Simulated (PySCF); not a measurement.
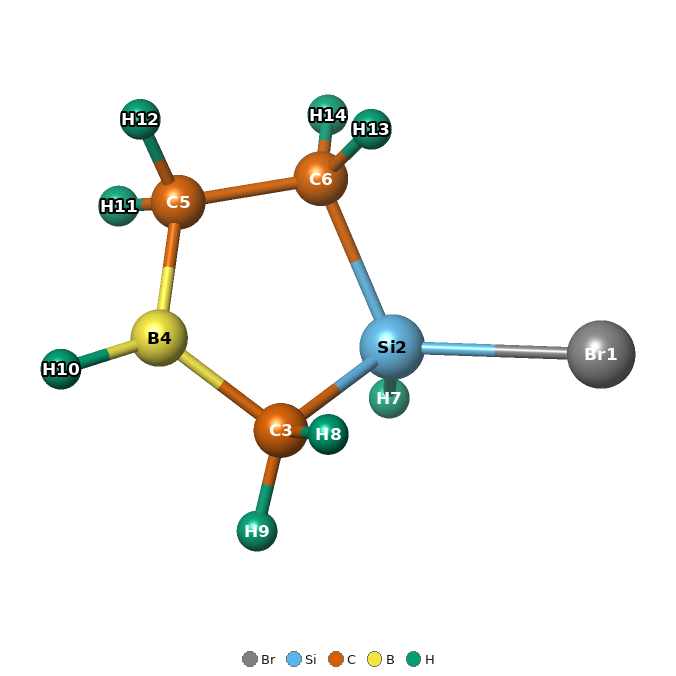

The geometry was computed by an optimisation with GFN2-xTB. No frequency run is at hand to confirm it as a minimum. Method: B3LYP/pcJ-1 (pcSseg-1 on Br) indirect spin-spin coupling, non-relativistic, gas phase (PySCF 2.14.0). Isotopes: 11B, 13C, 1H, 29Si.

Give the spin–spin coupling constants of these pairs, with the number of bonds between them: B4/H10, Si2/H8, B4/H8, B4/H9, Si2/H11, Si2/H10, Si2/H12.

```json
{"pair": "B4, H10", "bonds apart": "1", "J (Hz)": "138.2"}
{"pair": "Si2, H8", "bonds apart": "2", "J (Hz)": "9.5"}
{"pair": "B4, H8", "bonds apart": "2", "J (Hz)": "−4.5"}
{"pair": "B4, H9", "bonds apart": "2", "J (Hz)": "−3.2"}
{"pair": "Si2, H11", "bonds apart": "3", "J (Hz)": "0.6"}
{"pair": "Si2, H10", "bonds apart": "3", "J (Hz)": "−15.6"}
{"pair": "Si2, H12", "bonds apart": "3", "J (Hz)": "−23.0"}
```

The geometry is semi-empirical. Around B, Br, Si such bond lengths and angles can be off by a tenth of an ångström or more and by several degrees, and values that hang on the shape move with them.

Timing: the PySCF run behind this (14 atoms in its input) needed 2.3 min on one thread of Arm Neoverse N1, with a peak memory of 1.1 GiB. The host was shared with other jobs, which can slow a run.
